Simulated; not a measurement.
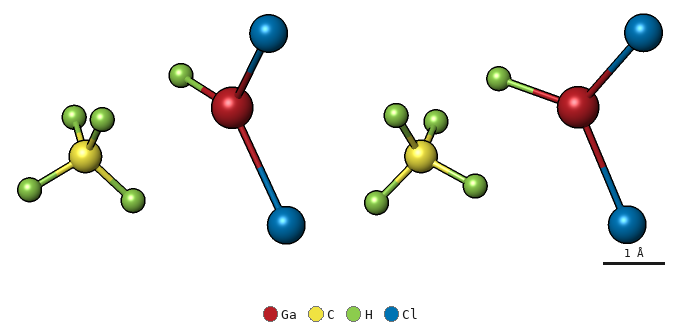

Two geometries of CH₅Cl₂Ga, drawn at one scale. One is the start of a relaxation, the other its converged end. The picture is a ball-and-stick view, seen from a free direction.

All numbers below come from RKS r2SCAN/def2-SVP. (no spin polarisation; force threshold 0.03 eV/Å; at most 50 steps)

Question: Which of the two is the end point?

Answer: The left one is the relaxed one. The run was meant to prepare an end point of a later path (reaction) calculation, from a guessed geometry; whether the relaxed structure still is that end point isn't judged here. The largest move after the best rigid fit is that of an H atom, 0.77 Å. Largest moves by element: H 0.77 Å, Cl 0.64 Å, Ga 0.10 Å, C 0.07 Å. Near-neighbour distances that change, for instance: C–Ga 3.176 → 3.030 Å, Ga–H 1.558 → 1.542 Å, Cl–Ga 2.139 → 2.146 Å, C–H 1.108 → 1.101 Å. After 14 accepted moves (16 points after the start) the energy has fallen by 0.190 eV. Largest force component: 0.58 eV/Å at the start, 0.015 eV/Å at the end. The line search rejected the trial steps at points 13, 15 of the run, counted from 0. The forces were under the threshold at step 12 (counted from 0), but the run went on from there. The run took 38 s on 4 threads of Arm Neoverse V1, with other jobs on the host, peak memory 0.19 GiB.
